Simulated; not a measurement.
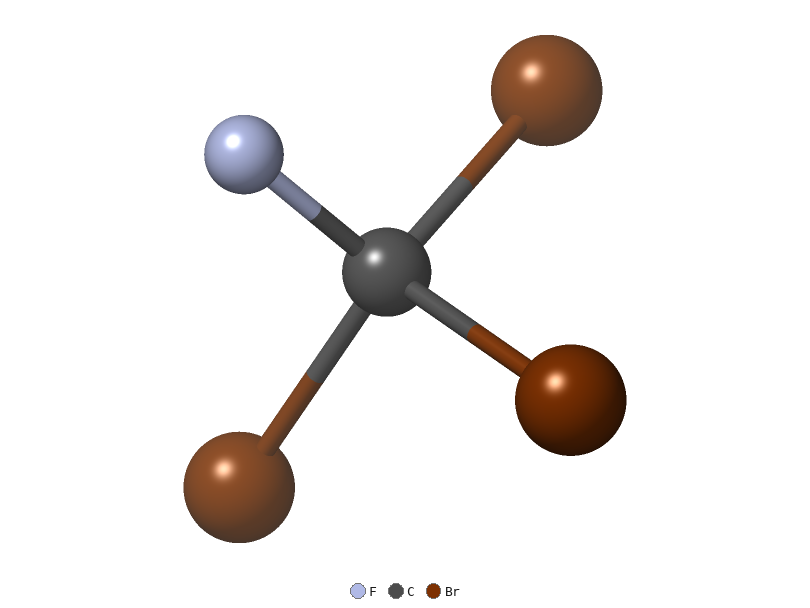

The structure as it stands in the input.

The calculation was set up as follows.

```yaml
crystal:
  periodic: [false, false, false]
  atoms:
    - {symbol: F, position_ang: [1.207088, -0.793218, 0.071159]}
    - {symbol: C, position_ang: [0.093649, -0.069168, -0.002688]}
    - {symbol: Br, position_ang: [-0.962864, -0.411704, 1.578692]}
    - {symbol: Br, position_ang: [-0.872938, -0.596932, -1.590590]}
    - {symbol: Br, position_ang: [0.584964, 1.797321, -0.098072]}
basis:
  gaussian: {orbitals: "6-31G*"}
hamiltonian: {xc: {name: PBE}, dispersion: d3bj}
md: {timestep: 1 fs, n_steps: 30, ensemble: nvt_langevin, temperature: 700, initial_velocities: maxwell_boltzmann, friction: 0.01, seed: 478}
```

Command:

```sh
dft run in.yaml --threads 4 --pin off --events-out ev --progress --plain --max-ram 10444MiB
```

What the program printed (its end):

```
mean field -213832.34865060 eV, -7858.1938721378 hartree, gradient 1.3e-5 eV, S^2 0.000000; 1 other end points of the search recorded, 0 dependent functions left out
the calculation of the forces begins
reference -213832.34868051 eV, -7858.1938732371 hartree; 60, 60 occupied and 75, 75 virtual orbitals, 1349 factors
md step    30: t =    30.00 fs  T =   526.8 K  F+E_penalty+E_count = -213832.52805207 eV  E_kin = 0.340502 eV  (27 SCF iters)
Total energy: -213832.52808199 eV, -7858.2004661197 hartree
Atom 0 at     1.187712    -0.880238    -0.051738 Å, force     1.369297     0.084054     0.957994 eV/Å
Atom 1 at     0.140799    -0.079578     0.036256 Å, force    -0.755511     0.095803    -1.259233 eV/Å
Atom 2 at    -0.925237    -0.438643     1.592391 Å, force     0.014072     0.082183     0.723871 eV/Å
Atom 3 at    -0.873217    -0.701058    -1.538876 Å, force    -0.650215     0.347726    -0.596162 eV/Å
Atom 4 at     0.635878     1.852783    -0.137751 Å, force     0.022358    -0.609766     0.173530 eV/Å
Dipole moment:    -0.003062     0.018282     0.102741 e Å
```

The calculation finished and met its thresholds.

A run of the calculation behind this (5 atoms in its input) took 41 s (wall time) on 4 threads of Arm Neoverse V2. The host was shared with other jobs. The program was a development build.
